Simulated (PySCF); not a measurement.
## Electronic structure of C$_{3}$H$_{7}$O$_{3}$Si (doublet) in real space

```xyz
14

C    -1.3904    0.4753   -0.9722
C    -0.1065   -0.1424   -0.5153
Si    1.0388    0.9256    0.6007
O     2.3200    0.0538    1.0270
C    -0.3716   -1.4949    0.4783
O    -1.5041   -1.5120    0.8606
O     0.6548   -2.1227    0.5610
H    -1.1524    1.3108   -1.6324
H    -2.0010   -0.2282   -1.5377
H    -1.9743    0.8427   -0.1322
H     0.4370   -0.5768   -1.3566
H     0.2578    1.3855    1.7438
H     1.5398    1.9875   -0.2669
H     2.2513   -0.9047    1.0850
```

Geometry: GFN2-xTB.

Method: PySCF, UKS B3LYP, pcH-1 on C H O Si, non-relativistic, mean-field spin-orbit, GIAO.

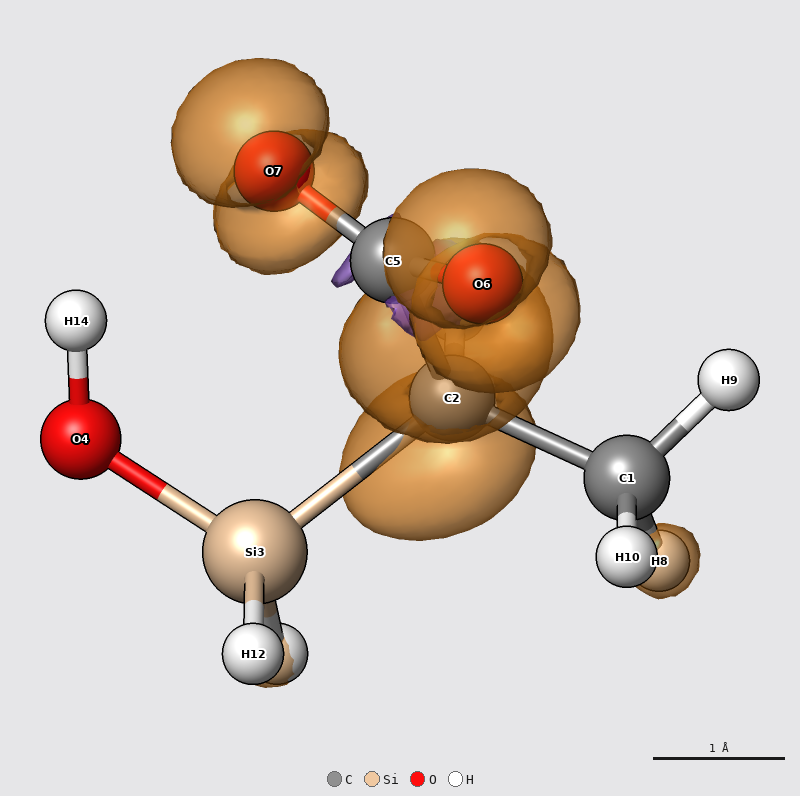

Figure 1. Isosurfaces of the spin density at +0.03 (orange) and −0.03 e/Å³ (purple), seen at a tilt.

Where is the unpaired spin?

Answer. The unpaired spin (1 electron) lies mostly on C2 (about 0.3), O6 (about 0.3), O7 (about 0.2) and C5 (about 0.1), in electrons by Hirshfeld's partition.

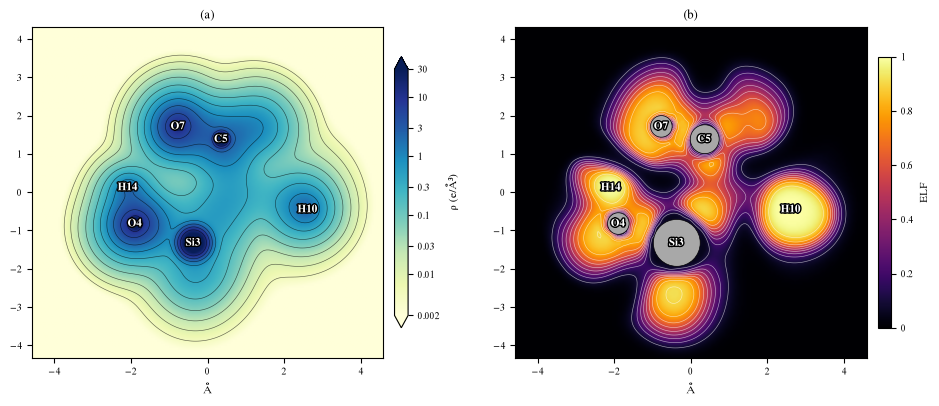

Figure 2. (a) electron density; (b) electron localisation function on the plane of atoms Si3, O4 and H14. Grey discs cover the atomic cores in the ELF map.

Describe what can be read from this map.

Answer. The plane passes through Si, O, C and H nuclei.
C–O (1.21 Å): ρ at the midpoint is about 3.3 e/Å³; the ELF peaks at about 0.85 between the atoms; a short, multiple covalent bond.
Si–O (1.61 Å): ρ at the midpoint is about 1.2 e/Å³; the ELF peaks at about 0.85 between the atoms; a short, strongly polar bond.
O–H (0.96 Å): ρ at the midpoint is about 3.7 e/Å³; the ELF climbs to about 1 towards the hydrogen, as it does in any bond to H; an ordinary covalent bond to hydrogen.
The ELF also peaks beside O4 and O7, away from the bonds: non-bonding electrons, paired or unpaired.

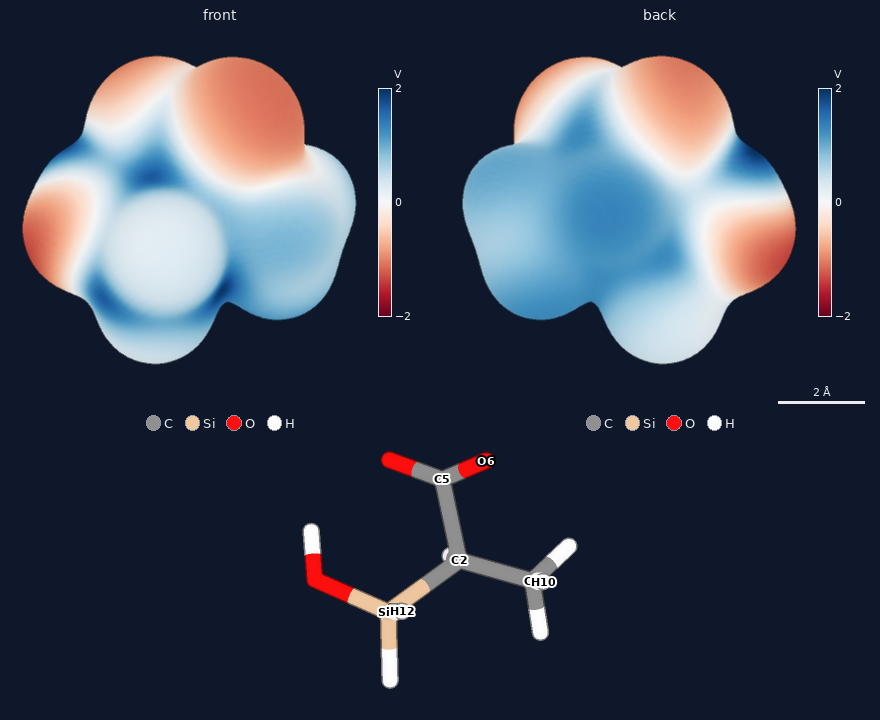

Figure 3. The electrostatic potential painted on the density surface at 0.002 e/bohr³, seen from the front and from behind; the colour scale runs from red (negative) to blue (positive). The bare structure is drawn below in the same view.

Describe the electrostatic potential map.

Answer. The most negative region (about −1.3 V, or −30 kcal/mol for a unit charge) lies over O4, the most positive (about +1.8 V, or +42 kcal/mol for a unit charge) over Si3 and H14. O4 is a likely acceptor of a hydrogen bond.

Run time: the PySCF run behind this (14 atoms in its input) took 72 s of wall time on one thread of Arm Neoverse V1, with a peak memory of 0.93 GiB. The host was shared with other jobs, which can slow a run.
